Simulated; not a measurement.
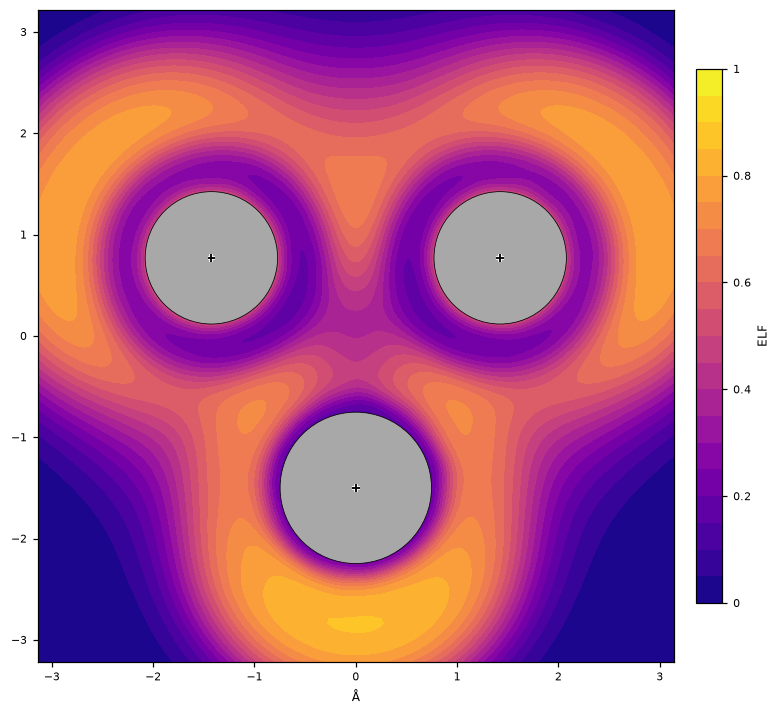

The electron localisation function on a plane through atoms (crosses mark nuclei in the plane; grey discs cover the cores).

These are results of RKS PBE0-D4/def2-TZVP, not measurements.

Candidates:
A. C₃H₆CuNO
B. Nb₂P₂
C. AsSb₃

Which candidate gave the map?

Answer. Candidate C: AsSb₃ on the plane of atoms Sb2, As1 and Sb3, which holds As and Sb. Sb–As (2.68 Å): the ELF peaks at about 0.65 in the valence shell of As, 1.2 Å from its nucleus, and drops to about 0.20 between the two atoms. Sb–Sb (2.85 Å): the ELF reaches about 0.55 near the midpoint.

Time and hardware: 3 timed runs behind this (PBE0-D4/def2-TZVP single point) took 2.4 to 4.1 s of wall time each, on 4 threads of Arm Neoverse V1 or Arm Neoverse V2. Shared hosts; development build.
